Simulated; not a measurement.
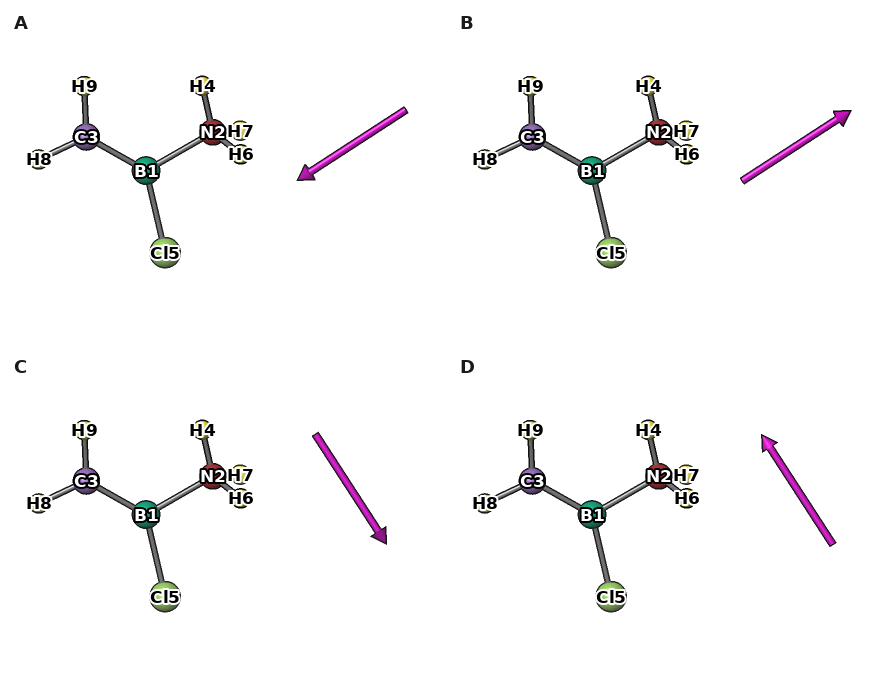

The same molecule four times, each with an arrow. The geometry was computed by an optimisation with PBE0-D4/def2-TZVP. Properties computed with RKS PBE0-D4/def2-TZVP.

Question: Which arrow points along the dipole moment, from the negative to the positive end?

Answer: B. The dipole moment is 6.30 D; it points from the side of H8 to the side of H4, H6, H7 (the outermost atoms at the two ends).

Run time: the PBE0-D4/def2-TZVP run behind this (9 atoms in its input) took 27 s (wall time) on 4 threads of Arm Neoverse V1. The host was shared, so the time is rough. The program was a development build.
